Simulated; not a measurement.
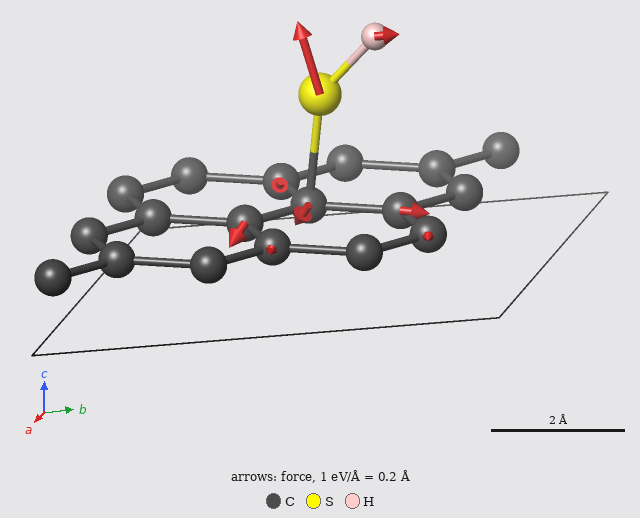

Starting geometry of a slab of composition HC18S with the computed forces as red arrows. Style: ball-and-stick. Shown: the cell of the calculation, outlined in the plane, without the vacuum (origin shifted), slightly off an axis.

It is SH on graphene monolayer, set down by a guess. The run was meant to prepare an end point of a later path (dissociation) calculation, from a guessed geometry; whether the relaxed structure still is that end point isn't judged here.

All numbers below come from DFT PBEsol, scalar-relativistic, plane waves, PAW.

The input:
```yaml
crystal:
  lattice:
    - [7.398, 0.0, 0.0]
    - [-3.699, 6.406856, 0.0]
    - [0.0, 0.0, 13.0]
  atoms:
    - { symbol: C, position: [0.0, 0.0, 0.0769231] }
    - { symbol: C, position: [0.2222222, 0.1111111, 0.0769231] }
    - { symbol: C, position: [0.0, 0.3333333, 0.0769231] }
    - { symbol: C, position: [0.2222222, 0.4444444, 0.0769231] }
    - { symbol: C, position: [0.0, 0.6666667, 0.0769231] }
    - { symbol: C, position: [0.2222222, 0.7777778, 0.0769231] }
    - { symbol: C, position: [0.3333333, 0.0, 0.0769231] }
    - { symbol: C, position: [0.5555556, 0.1111111, 0.0769231] }
    - { symbol: C, position: [0.3333333, 0.3333333, 0.0769231] }
    - { symbol: C, position: [0.5555556, 0.4444444, 0.0769231] }
    - { symbol: C, position: [0.3333333, 0.6666667, 0.0769231] }
    - { symbol: C, position: [0.5555556, 0.7777778, 0.0769231] }
    - { symbol: C, position: [0.6666667, 0.0, 0.0769231] }
    - { symbol: C, position: [0.8888889, 0.1111111, 0.0769231] }
    - { symbol: C, position: [0.6666667, 0.3333333, 0.0769231] }
    - { symbol: C, position: [0.8888889, 0.4444444, 0.0769231] }
    - { symbol: C, position: [0.6666667, 0.6666667, 0.0769231] }
    - { symbol: C, position: [0.8888889, 0.7777778, 0.0769231] }
    - { symbol: S, position: [0.9408607, 0.1469215, 0.2169231], spin: 1.0 }
    - { symbol: H, position: [1.0303648, 0.285437, 0.2938462] }
magnetization:
  spin_polarized: true
basis:
  ecutwfc: 420.0
kpoints:
  mp_grid: { grid: [2, 2, 1] }
hamiltonian:
  xc: pbesol
scf:
  occupations: { method: gaussian, width: 0.02 }
  lower_state_search: "off"
relax:
  f_tol: 0.03
  max_steps: 60
  adjacent_minimum: "off"
```

Launched with:
```bash
dft run input.yaml --threads 2 --pin off --max-ram 5120MiB --backend cpu --events-out ev --progress --plain --runs-dir out
```

> What follows when this structure is relaxed?

It isn't relaxed: the largest force vector, on S19, is 5.85 eV/Å. The final displacements follow the starting forces only in part (cosine between the two patterns 0.70). After 11 accepted moves (12 points after the start) the energy has fallen by 2.502 eV per cell of the calculation. Largest force component: 5.5 eV/Å at the start, 0.011 eV/Å at the end. The line search rejected the trial step at point 9 of the run, counted from 0. The largest move relative to the structure's centre is that of S19, 1.18 Å at 29° to the normal (+c side). By element the largest moves are S 1.18 Å, H 0.50 Å, C 0.10 Å. The lattice vectors keep their values. Some distances before and after: C3–S19 2.191 → 3.403 Å, C14–S19 1.852 → 2.899 Å, C1–S19 2.272 → 3.204 Å, C13–S19 2.531 → 3.182 Å. Near contacts open: C14–S19 (1.85 → 2.90 Å). The program noted that the starting moments weren't kept. The run may lie on a higher electronic state than the lowest, so the end point isn't shown to be the ground-state structure.

Limits of the set-up: the k-point mesh may be coarse for a cell with partly filled bands; the periodic images lie only 7.4 Å apart, so the values are limited by the cell's size.

The PBEsol relaxation behind this (20 atoms in its input) needed 77 s of wall time on 2 threads of AMD EPYC 9R45 (Zen 5), with a peak memory of 1.1 GiB. The host was shared, so the time is rough. The program was a development build.
